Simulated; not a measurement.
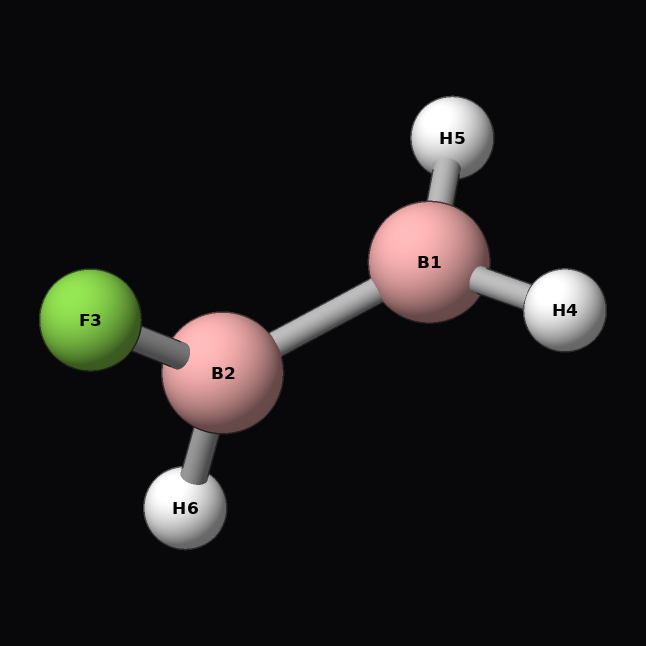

The questions are on Mulliken charges. The computed structure is the end point of a PBE0-D4/def2-TZVP optimisation. No frequency run is at hand to confirm it as a minimum. Method: RKS PBE0-D4/def2-TZVP.

Q: Which atom carries the highest charge (most positive or least negative)?

A: B2 (0.22 e).

Q: And the lowest?

A: F3 (−0.22 e).

List the Mulliken charges.

```csv
atom,value (e)
B1,−0.07
B2,0.22
F3,−0.22
H4,0.04
H5,0.04
H6,−0.01
```

Mulliken values depend strongly on the basis set and can even reverse the polarity of a bond.

Cost: the PBE0-D4/def2-TZVP run behind this (6 atoms in its input) took 8.5 s on 2 threads of Arm Neoverse V2. The host was shared, so the time is rough. The program was a development build.
